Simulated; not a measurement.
## CH₆OSi: molecular dynamics (part 1 of 3)

The run: molecular dynamics of CH₆OSi. Method and program: RKS PBE/6-31G*.

It belongs to a series of runs on one base structure; here: dynamics from the start. Figures and captions count atoms from 1; the log counts them from 0 in places.

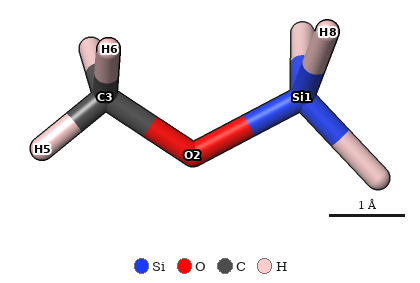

**Figure 1.** The starting structure (stick view, seen on its broad side; atoms are numbered from 1 in the order of the input).

### The input
```yaml
crystal:
  periodic: [false, false, false]
  atoms:
    - { symbol: Si, position_ang: [-0.014446, -0.008207, 0.034737] }
    - { symbol: O, position_ang: [0.101577, -0.292866, 1.681438] }
    - { symbol: C, position_ang: [-1.089573, -0.375275, 2.461502] }
    - { symbol: H, position_ang: [-1.752263, -1.19531, 2.119459] }
    - { symbol: H, position_ang: [-0.796705, -0.578618, 3.504654] }
    - { symbol: H, position_ang: [-1.663858, 0.572417, 2.438933] }
    - { symbol: H, position_ang: [1.388997, 0.024258, -0.477764] }
    - { symbol: H, position_ang: [-0.696731, 1.302442, -0.259833] }
    - { symbol: H, position_ang: [-0.790497, -1.092843, -0.666125] }
basis:
  gaussian: { orbitals: "6-31G*" }
hamiltonian:
  xc: pbe
md:
  timestep: 0.5
  n_steps: 250
  ensemble: nvt_langevin
  temperature: 1500.0
  initial_velocities: maxwell_boltzmann
  seed: 18145
  friction: 0.005
  temperature_schedule:
    - { n_steps: 62, end_temperature: 1500.0 }
    - { n_steps: 188, end_temperature: 3000.0 }
```

Run on 1 thread of AMD EPYC (Zen 5), 32 GiB of memory available, shared host.

Launched with:
```bash
dft run input.yaml --threads 1 --pin off --max-ram 2048MiB --backend cpu --events-out ev --progress --plain --runs-dir out
```

### What the program printed
```
Engine: dft, x86_64-unknown-linux-gnu
Functional definition: PBE
  parameter kappa = 0.804
  parameter beta = 0.06672455060314922
  exchange = pbe_x(kappa = kappa, mu = beta*pi^2/3)
  correlation = pbe_c(beta = beta)
780 factors; their error is unknown
mean field evaluation 1: about -11046.0870 eV, gradient 5.0e1 eV
mean field evaluation 2: about -11025.2366 eV, gradient 1.1e2 eV
mean field evaluation 4: about -11051.0540 eV, gradient 7.5e0 eV
mean field evaluation 8: about -11051.1666 eV, gradient 5.2e-2 eV
mean field evaluation 16: about -11051.1059 eV, gradient 3.1e-5 eV
mean field -11051.10594714 eV, -406.1206528486 hartree, gradient 3.1e-5 eV, S^2 0.000000; 0 other end points of the search recorded, 0 dependent functions left out
the calculation of the forces begins
reference -11051.10597731 eV, -406.1206539576 hartree; 17, 17 occupied and 44, 44 virtual orbitals, 780 factors
md step     0: t =     0.00 fs  T =  1333.3 K (target 1500.0 K)  F+E_penalty+E_count = -11051.10594714 eV  E_kin = 1.551120 eV  (24 SCF iters)
these checks for a lower state are left out or cut short: starts, cluster_reference, orbital_swaps, neighbouring_geometries, increment
780 factors; their error is unknown
mean field -11051.03526698 eV, -406.1180554007 hartree, gradient 1.9e-5 eV, S^2 0.000000; 0 other end points of the search recorded, 0 dependent functions left out
the calculation of the forces begins
reference -11051.03529727 eV, -406.1180565140 hartree; 17, 17 occupied and 44, 44 virtual orbitals, 780 factors
md step     1: t =     0.50 fs  T =  1172.7 K (target 1500.0 K)  F+E_penalty+E_count = -11051.03526698 eV  E_kin = 1.364241 eV  (28 SCF iters)
[... from here on the SCF iterations and repeated set-up lines of each step are left out, up to the last step ...]
md step     2: t =     1.00 fs  T =   973.5 K (target 1500.0 K)  F+E_penalty+E_count = -11050.84986154 eV  E_kin = 1.132566 eV  (28 SCF iters)
md step     3: t =     1.50 fs  T =   789.8 K (target 1500.0 K)  F+E_penalty+E_count = -11050.60818311 eV  E_kin = 0.918855 eV  (28 SCF iters)
md step     4: t =     2.00 fs  T =   573.9 K (target 1500.0 K)  F+E_penalty+E_count = -11050.39057892 eV  E_kin = 0.667683 eV  (28 SCF iters)
md step     5: t =     2.50 fs  T =   480.0 K (target 1500.0 K)  F+E_penalty+E_count = -11050.26083902 eV  E_kin = 0.558377 eV  (28 SCF iters)
md step     6: t =     3.00 fs  T =   445.6 K (target 1500.0 K)  F+E_penalty+E_count = -11050.23740263 eV  E_kin = 0.518369 eV  (28 SCF iters)
md step     7: t =     3.50 fs  T =   490.3 K (target 1500.0 K)  F+E_penalty+E_count = -11050.29069804 eV  E_kin = 0.570397 eV  (28 SCF iters)
md step     8: t =     4.00 fs  T =   523.3 K (target 1500.0 K)  F+E_penalty+E_count = -11050.37817225 eV  E_kin = 0.608809 eV  (27 SCF iters)
md step     9: t =     4.50 fs  T =   615.9 K (target 1500.0 K)  F+E_penalty+E_count = -11050.47132728 eV  E_kin = 0.716503 eV  (28 SCF iters)
md step    10: t =     5.00 fs  T =   708.2 K (target 1500.0 K)  F+E_penalty+E_count = -11050.55220125 eV  E_kin = 0.823896 eV  (27 SCF iters)
md step    11: t =     5.50 fs  T =   778.1 K (target 1500.0 K)  F+E_penalty+E_count = -11050.61024280 eV  E_kin = 0.905217 eV  (27 SCF iters)
md step    12: t =     6.00 fs  T =   867.5 K (target 1500.0 K)  F+E_penalty+E_count = -11050.63617736 eV  E_kin = 1.009209 eV  (27 SCF iters)
md step    13: t =     6.50 fs  T =   779.5 K (target 1500.0 K)  F+E_penalty+E_count = -11050.61523045 eV  E_kin = 0.906810 eV  (28 SCF iters)
md step    14: t =     7.00 fs  T =   781.0 K (target 1500.0 K)  F+E_penalty+E_count = -11050.53755024 eV  E_kin = 0.908577 eV  (28 SCF iters)
md step    15: t =     7.50 fs  T =   612.2 K (target 1500.0 K)  F+E_penalty+E_count = -11050.40098114 eV  E_kin = 0.712140 eV  (28 SCF iters)
md step    16: t =     8.00 fs  T =   444.4 K (target 1500.0 K)  F+E_penalty+E_count = -11050.23575120 eV  E_kin = 0.516931 eV  (28 SCF iters)
md step    17: t =     8.50 fs  T =   317.5 K (target 1500.0 K)  F+E_penalty+E_count = -11050.09214935 eV  E_kin = 0.369377 eV  (26 SCF iters)
md step    18: t =     9.00 fs  T =   282.3 K (target 1500.0 K)  F+E_penalty+E_count = -11050.02774815 eV  E_kin = 0.328392 eV  (29 SCF iters)
md step    19: t =     9.50 fs  T =   330.1 K (target 1500.0 K)  F+E_penalty+E_count = -11050.07673297 eV  E_kin = 0.384050 eV  (28 SCF iters)
md step    20: t =    10.00 fs  T =   486.4 K (target 1500.0 K)  F+E_penalty+E_count = -11050.22013818 eV  E_kin = 0.565866 eV  (28 SCF iters)
md step    21: t =    10.50 fs  T =   655.1 K (target 1500.0 K)  F+E_penalty+E_count = -11050.39333879 eV  E_kin = 0.762055 eV  (28 SCF iters)
md step    22: t =    11.00 fs  T =   774.1 K (target 1500.0 K)  F+E_penalty+E_count = -11050.53271486 eV  E_kin = 0.900584 eV  (28 SCF iters)
md step    23: t =    11.50 fs  T =   886.5 K (target 1500.0 K)  F+E_penalty+E_count = -11050.59633600 eV  E_kin = 1.031331 eV  (27 SCF iters)
md step    24: t =    12.00 fs  T =   835.7 K (target 1500.0 K)  F+E_penalty+E_count = -11050.56097415 eV  E_kin = 0.972187 eV  (27 SCF iters)
md step    25: t =    12.50 fs  T =   735.0 K (target 1500.0 K)  F+E_penalty+E_count = -11050.43599016 eV  E_kin = 0.855105 eV  (28 SCF iters)
md step    26: t =    13.00 fs  T =   574.5 K (target 1500.0 K)  F+E_penalty+E_count = -11050.26563537 eV  E_kin = 0.668387 eV  (28 SCF iters)
md step    27: t =    13.50 fs  T =   438.3 K (target 1500.0 K)  F+E_penalty+E_count = -11050.12255651 eV  E_kin = 0.509892 eV  (28 SCF iters)
md step    28: t =    14.00 fs  T =   415.6 K (target 1500.0 K)  F+E_penalty+E_count = -11050.07584345 eV  E_kin = 0.483508 eV  (29 SCF iters)
md step    29: t =    14.50 fs  T =   509.1 K (target 1500.0 K)  F+E_penalty+E_count = -11050.15685331 eV  E_kin = 0.592229 eV  (29 SCF iters)
md step    30: t =    15.00 fs  T =   676.0 K (target 1500.0 K)  F+E_penalty+E_count = -11050.34154882 eV  E_kin = 0.786396 eV  (28 SCF iters)
md step    31: t =    15.50 fs  T =   825.1 K (target 1500.0 K)  F+E_penalty+E_count = -11050.55463314 eV  E_kin = 0.959864 eV  (28 SCF iters)
md step    32: t =    16.00 fs  T =  1002.8 K (target 1500.0 K)  F+E_penalty+E_count = -11050.73134299 eV  E_kin = 1.166588 eV  (28 SCF iters)
md step    33: t =    16.50 fs  T =  1098.0 K (target 1500.0 K)  F+E_penalty+E_count = -11050.83481429 eV  E_kin = 1.277329 eV  (27 SCF iters)
md step    34: t =    17.00 fs  T =  1123.3 K (target 1500.0 K)  F+E_penalty+E_count = -11050.85310631 eV  E_kin = 1.306779 eV  (27 SCF iters)
md step    35: t =    17.50 fs  T =  1060.6 K (target 1500.0 K)  F+E_penalty+E_count = -11050.79259248 eV  E_kin = 1.233846 eV  (27 SCF iters)
md step    36: t =    18.00 fs  T =   916.3 K (target 1500.0 K)  F+E_penalty+E_count = -11050.66983603 eV  E_kin = 1.065985 eV  (26 SCF iters)
md step    37: t =    18.50 fs  T =   827.8 K (target 1500.0 K)  F+E_penalty+E_count = -11050.50904812 eV  E_kin = 0.963050 eV  (28 SCF iters)
md step    38: t =    19.00 fs  T =   709.6 K (target 1500.0 K)  F+E_penalty+E_count = -11050.34207625 eV  E_kin = 0.825561 eV  (28 SCF iters)
md step    39: t =    19.50 fs  T =   596.6 K (target 1500.0 K)  F+E_penalty+E_count = -11050.22096584 eV  E_kin = 0.694098 eV  (27 SCF iters)
md step    40: t =    20.00 fs  T =   584.2 K (target 1500.0 K)  F+E_penalty+E_count = -11050.19606652 eV  E_kin = 0.679585 eV  (27 SCF iters)
md step    41: t =    20.50 fs  T =   688.7 K (target 1500.0 K)  F+E_penalty+E_count = -11050.27616024 eV  E_kin = 0.801178 eV  (28 SCF iters)
md step    42: t =    21.00 fs  T =   859.2 K (target 1500.0 K)  F+E_penalty+E_count = -11050.42705461 eV  E_kin = 0.999520 eV  (28 SCF iters)
md step    43: t =    21.50 fs  T =  1021.2 K (target 1500.0 K)  F+E_penalty+E_count = -11050.59839277 eV  E_kin = 1.188045 eV  (28 SCF iters)
md step    44: t =    22.00 fs  T =  1100.1 K (target 1500.0 K)  F+E_penalty+E_count = -11050.73777958 eV  E_kin = 1.279781 eV  (27 SCF iters)
md step    45: t =    22.50 fs  T =  1146.1 K (target 1500.0 K)  F+E_penalty+E_count = -11050.81125587 eV  E_kin = 1.333265 eV  (27 SCF iters)
md step    46: t =    23.00 fs  T =  1196.5 K (target 1500.0 K)  F+E_penalty+E_count = -11050.80467871 eV  E_kin = 1.391964 eV  (27 SCF iters)
md step    47: t =    23.50 fs  T =  1092.7 K (target 1500.0 K)  F+E_penalty+E_count = -11050.71349182 eV  E_kin = 1.271145 eV  (26 SCF iters)
md step    48: t =    24.00 fs  T =   971.0 K (target 1500.0 K)  F+E_penalty+E_count = -11050.55285355 eV  E_kin = 1.129609 eV  (27 SCF iters)
md step    49: t =    24.50 fs  T =   782.0 K (target 1500.0 K)  F+E_penalty+E_count = -11050.36179122 eV  E_kin = 0.909726 eV  (27 SCF iters)
md step    50: t =    25.00 fs  T =   621.2 K (target 1500.0 K)  F+E_penalty+E_count = -11050.19565148 eV  E_kin = 0.722616 eV  (28 SCF iters)
md step    51: t =    25.50 fs  T =   553.2 K (target 1500.0 K)  F+E_penalty+E_count = -11050.10794501 eV  E_kin = 0.643587 eV  (29 SCF iters)
md step    52: t =    26.00 fs  T =   584.7 K (target 1500.0 K)  F+E_penalty+E_count = -11050.12604867 eV  E_kin = 0.680168 eV  (28 SCF iters)
md step    53: t =    26.50 fs  T =   636.9 K (target 1500.0 K)  F+E_penalty+E_count = -11050.22245555 eV  E_kin = 0.740912 eV  (27 SCF iters)
md step    54: t =    27.00 fs  T =   717.9 K (target 1500.0 K)  F+E_penalty+E_count = -11050.34537612 eV  E_kin = 0.835216 eV  (27 SCF iters)
md step    55: t =    27.50 fs  T =   808.6 K (target 1500.0 K)  F+E_penalty+E_count = -11050.44389024 eV  E_kin = 0.940639 eV  (26 SCF iters)
md step    56: t =    28.00 fs  T =   932.7 K (target 1500.0 K)  F+E_penalty+E_count = -11050.49328530 eV  E_kin = 1.085079 eV  (27 SCF iters)
md step    57: t =    28.50 fs  T =   910.9 K (target 1500.0 K)  F+E_penalty+E_count = -11050.48158272 eV  E_kin = 1.059638 eV  (27 SCF iters)
md step    58: t =    29.00 fs  T =   861.1 K (target 1500.0 K)  F+E_penalty+E_count = -11050.41069705 eV  E_kin = 1.001755 eV  (27 SCF iters)
md step    59: t =    29.50 fs  T =   780.5 K (target 1500.0 K)  F+E_penalty+E_count = -11050.29678554 eV  E_kin = 0.908029 eV  (28 SCF iters)
md step    60: t =    30.00 fs  T =   636.1 K (target 1500.0 K)  F+E_penalty+E_count = -11050.16929991 eV  E_kin = 0.740053 eV  (28 SCF iters)
md step    61: t =    30.50 fs  T =   546.9 K (target 1500.0 K)  F+E_penalty+E_count = -11050.06879091 eV  E_kin = 0.636272 eV  (28 SCF iters)
md step    62: t =    31.00 fs  T =   524.0 K (target 1500.0 K)  F+E_penalty+E_count = -11050.03733927 eV  E_kin = 0.609580 eV  (28 SCF iters)
md step    63: t =    31.50 fs  T =   589.7 K (target 1504.0 K)  F+E_penalty+E_count = -11050.08079672 eV  E_kin = 0.685992 eV  (28 SCF iters)
md step    64: t =    32.00 fs  T =   676.3 K (target 1512.0 K)  F+E_penalty+E_count = -11050.16804982 eV  E_kin = 0.786788 eV  (28 SCF iters)
md step    65: t =    32.50 fs  T =   728.3 K (target 1519.9 K)  F+E_penalty+E_count = -11050.27182803 eV  E_kin = 0.847240 eV  (28 SCF iters)
md step    66: t =    33.00 fs  T =   819.2 K (target 1527.9 K)  F+E_penalty+E_count = -11050.36988581 eV  E_kin = 0.953066 eV  (27 SCF iters)
md step    67: t =    33.50 fs  T =   858.9 K (target 1535.9 K)  F+E_penalty+E_count = -11050.44239668 eV  E_kin = 0.999185 eV  (27 SCF iters)
md step    68: t =    34.00 fs  T =   899.0 K (target 1543.9 K)  F+E_penalty+E_count = -11050.48642301 eV  E_kin = 1.045795 eV  (27 SCF iters)
md step    69: t =    34.50 fs  T =   935.6 K (target 1551.9 K)  F+E_penalty+E_count = -11050.50456466 eV  E_kin = 1.088455 eV  (27 SCF iters)
md step    70: t =    35.00 fs  T =   955.3 K (target 1559.8 K)  F+E_penalty+E_count = -11050.49902164 eV  E_kin = 1.111357 eV  (27 SCF iters)
md step    71: t =    35.50 fs  T =   877.8 K (target 1567.8 K)  F+E_penalty+E_count = -11050.46763906 eV  E_kin = 1.021128 eV  (27 SCF iters)
md step    72: t =    36.00 fs  T =   791.5 K (target 1575.8 K)  F+E_penalty+E_count = -11050.41008822 eV  E_kin = 0.920801 eV  (27 SCF iters)
md step    73: t =    36.50 fs  T =   767.3 K (target 1583.8 K)  F+E_penalty+E_count = -11050.34126452 eV  E_kin = 0.892653 eV  (27 SCF iters)
md step    74: t =    37.00 fs  T =   737.7 K (target 1591.8 K)  F+E_penalty+E_count = -11050.29145047 eV  E_kin = 0.858165 eV  (24 SCF iters)
md step    75: t =    37.50 fs  T =   763.3 K (target 1599.7 K)  F+E_penalty+E_count = -11050.30882620 eV  E_kin = 0.887920 eV  (27 SCF iters)
md step    76: t =    38.00 fs  T =   918.1 K (target 1607.7 K)  F+E_penalty+E_count = -11050.41855454 eV  E_kin = 1.068099 eV  (27 SCF iters)
md step    77: t =    38.50 fs  T =  1084.6 K (target 1615.7 K)  F+E_penalty+E_count = -11050.59121180 eV  E_kin = 1.261750 eV  (28 SCF iters)
md step    78: t =    39.00 fs  T =  1267.2 K (target 1623.7 K)  F+E_penalty+E_count = -11050.76387270 eV  E_kin = 1.474141 eV  (26 SCF iters)
md step    79: t =    39.50 fs  T =  1362.7 K (target 1631.6 K)  F+E_penalty+E_count = -11050.87170459 eV  E_kin = 1.585276 eV  (27 SCF iters)
md step    80: t =    40.00 fs  T =  1444.3 K (target 1639.6 K)  F+E_penalty+E_count = -11050.88014794 eV  E_kin = 1.680180 eV  (27 SCF iters)
md step    81: t =    40.50 fs  T =  1291.3 K (target 1647.6 K)  F+E_penalty+E_count = -11050.78357844 eV  E_kin = 1.502252 eV  (27 SCF iters)
md step    82: t =    41.00 fs  T =  1096.2 K (target 1655.6 K)  F+E_penalty+E_count = -11050.60641637 eV  E_kin = 1.275292 eV  (27 SCF iters)
md step    83: t =    41.50 fs  T =   932.5 K (target 1663.6 K)  F+E_penalty+E_count = -11050.39160567 eV  E_kin = 1.084856 eV  (28 SCF iters)
md step    84: t =    42.00 fs  T =   772.1 K (target 1671.5 K)  F+E_penalty+E_count = -11050.19109251 eV  E_kin = 0.898157 eV  (28 SCF iters)
md step    85: t =    42.50 fs  T =   648.4 K (target 1679.5 K)  F+E_penalty+E_count = -11050.06659894 eV  E_kin = 0.754298 eV  (28 SCF iters)
md step    86: t =    43.00 fs  T =   694.8 K (target 1687.5 K)  F+E_penalty+E_count = -11050.05209011 eV  E_kin = 0.808319 eV  (29 SCF iters)
md step    87: t =    43.50 fs  T =   726.4 K (target 1695.5 K)  F+E_penalty+E_count = -11050.11948240 eV  E_kin = 0.845098 eV  (28 SCF iters)
md step    88: t =    44.00 fs  T =   776.5 K (target 1703.5 K)  F+E_penalty+E_count = -11050.21817507 eV  E_kin = 0.903294 eV  (28 SCF iters)
md step    89: t =    44.50 fs  T =   860.6 K (target 1711.4 K)  F+E_penalty+E_count = -11050.31286280 eV  E_kin = 1.001184 eV  (28 SCF iters)
md step    90: t =    45.00 fs  T =   945.4 K (target 1719.4 K)  F+E_penalty+E_count = -11050.38521160 eV  E_kin = 1.099865 eV  (27 SCF iters)
md step    91: t =    45.50 fs  T =   998.4 K (target 1727.4 K)  F+E_penalty+E_count = -11050.42515609 eV  E_kin = 1.161469 eV  (27 SCF iters)
md step    92: t =    46.00 fs  T =   996.9 K (target 1735.4 K)  F+E_penalty+E_count = -11050.42301142 eV  E_kin = 1.159725 eV  (26 SCF iters)
md step    93: t =    46.50 fs  T =   945.2 K (target 1743.4 K)  F+E_penalty+E_count = -11050.37816674 eV  E_kin = 1.099551 eV  (28 SCF iters)
md step    94: t =    47.00 fs  T =   904.2 K (target 1751.3 K)  F+E_penalty+E_count = -11050.29011103 eV  E_kin = 1.051927 eV  (28 SCF iters)
md step    95: t =    47.50 fs  T =   831.6 K (target 1759.3 K)  F+E_penalty+E_count = -11050.16901331 eV  E_kin = 0.967430 eV  (28 SCF iters)
md step    96: t =    48.00 fs  T =   764.0 K (target 1767.3 K)  F+E_penalty+E_count = -11050.04508492 eV  E_kin = 0.888739 eV  (28 SCF iters)
md step    97: t =    48.50 fs  T =   720.2 K (target 1775.3 K)  F+E_penalty+E_count = -11049.94667076 eV  E_kin = 0.837884 eV  (29 SCF iters)
md step    98: t =    49.00 fs  T =   693.6 K (target 1783.2 K)  F+E_penalty+E_count = -11049.91967644 eV  E_kin = 0.806859 eV  (29 SCF iters)
md step    99: t =    49.50 fs  T =   776.8 K (target 1791.2 K)  F+E_penalty+E_count = -11049.98254935 eV  E_kin = 0.903739 eV  (29 SCF iters)
md step   100: t =    50.00 fs  T =   877.4 K (target 1799.2 K)  F+E_penalty+E_count = -11050.09631908 eV  E_kin = 1.020706 eV  (28 SCF iters)
md step   101: t =    50.50 fs  T =   959.9 K (target 1807.2 K)  F+E_penalty+E_count = -11050.21715431 eV  E_kin = 1.116657 eV  (27 SCF iters)
md step   102: t =    51.00 fs  T =  1042.0 K (target 1815.2 K)  F+E_penalty+E_count = -11050.31071754 eV  E_kin = 1.212167 eV  (27 SCF iters)
md step   103: t =    51.50 fs  T =  1107.2 K (target 1823.1 K)  F+E_penalty+E_count = -11050.35689836 eV  E_kin = 1.288090 eV  (27 SCF iters)
md step   104: t =    52.00 fs  T =  1085.5 K (target 1831.1 K)  F+E_penalty+E_count = -11050.34747017 eV  E_kin = 1.262853 eV  (27 SCF iters)
md step   105: t =    52.50 fs  T =  1043.6 K (target 1839.1 K)  F+E_penalty+E_count = -11050.29769471 eV  E_kin = 1.214103 eV  (28 SCF iters)
md step   106: t =    53.00 fs  T =  1050.9 K (target 1847.1 K)  F+E_penalty+E_count = -11050.23809752 eV  E_kin = 1.222572 eV  (28 SCF iters)
md step   107: t =    53.50 fs  T =   927.4 K (target 1855.1 K)  F+E_penalty+E_count = -11050.20458446 eV  E_kin = 1.078926 eV  (28 SCF iters)
md step   108: t =    54.00 fs  T =   999.1 K (target 1863.0 K)  F+E_penalty+E_count = -11050.23776397 eV  E_kin = 1.162316 eV  (27 SCF iters)
md step   109: t =    54.50 fs  T =  1048.8 K (target 1871.0 K)  F+E_penalty+E_count = -11050.33306358 eV  E_kin = 1.220063 eV  (28 SCF iters)
md step   110: t =    55.00 fs  T =  1145.4 K (target 1879.0 K)  F+E_penalty+E_count = -11050.44575478 eV  E_kin = 1.332546 eV  (28 SCF iters)
md step   111: t =    55.50 fs  T =  1190.1 K (target 1887.0 K)  F+E_penalty+E_count = -11050.53187985 eV  E_kin = 1.384436 eV  (25 SCF iters)
md step   112: t =    56.00 fs  T =  1159.1 K (target 1894.9 K)  F+E_penalty+E_count = -11050.56249464 eV  E_kin = 1.348403 eV  (27 SCF iters)
md step   113: t =    56.50 fs  T =  1102.0 K (target 1902.9 K)  F+E_penalty+E_count = -11050.53864344 eV  E_kin = 1.281987 eV  (27 SCF iters)
md step   114: t =    57.00 fs  T =  1027.5 K (target 1910.9 K)  F+E_penalty+E_count = -11050.48389835 eV  E_kin = 1.195298 eV  (27 SCF iters)
md step   115: t =    57.50 fs  T =  1015.7 K (target 1918.9 K)  F+E_penalty+E_count = -11050.41128788 eV  E_kin = 1.181576 eV  (27 SCF iters)
md step   116: t =    58.00 fs  T =   973.6 K (target 1926.9 K)  F+E_penalty+E_count = -11050.32558297 eV  E_kin = 1.132639 eV  (27 SCF iters)
md step   117: t =    58.50 fs  T =   923.7 K (target 1934.8 K)  F+E_penalty+E_count = -11050.23048031 eV  E_kin = 1.074621 eV  (28 SCF iters)
md step   118: t =    59.00 fs  T =   824.1 K (target 1942.8 K)  F+E_penalty+E_count = -11050.13065871 eV  E_kin = 0.958716 eV  (28 SCF iters)
md step   119: t =    59.50 fs  T =   719.8 K (target 1950.8 K)  F+E_penalty+E_count = -11050.04536270 eV  E_kin = 0.837316 eV  (28 SCF iters)
md step   120: t =    60.00 fs  T =   692.5 K (target 1958.8 K)  F+E_penalty+E_count = -11049.99666792 eV  E_kin = 0.805602 eV  (28 SCF iters)
md step   121: t =    60.50 fs  T =   687.1 K (target 1966.8 K)  F+E_penalty+E_count = -11050.00537527 eV  E_kin = 0.799311 eV  (28 SCF iters)
md step   122: t =    61.00 fs  T =   768.9 K (target 1974.7 K)  F+E_penalty+E_count = -11050.08559885 eV  E_kin = 0.894445 eV  (28 SCF iters)
md step   123: t =    61.50 fs  T =   904.9 K (target 1982.7 K)  F+E_penalty+E_count = -11050.21943372 eV  E_kin = 1.052695 eV  (28 SCF iters)
md step   124: t =    62.00 fs  T =  1014.0 K (target 1990.7 K)  F+E_penalty+E_count = -11050.37428287 eV  E_kin = 1.179668 eV  (28 SCF iters)
md step   125: t =    62.50 fs  T =  1254.7 K (target 1998.7 K)  F+E_penalty+E_count = -11050.51910890 eV  E_kin = 1.459660 eV  (27 SCF iters)
```

The PBE/6-31G* dynamics run behind this (9 atoms in its input) needed 2.9 min (wall time) on one thread of AMD EPYC 9R45 (Zen 5). The machine was shared, and the program was a development build.
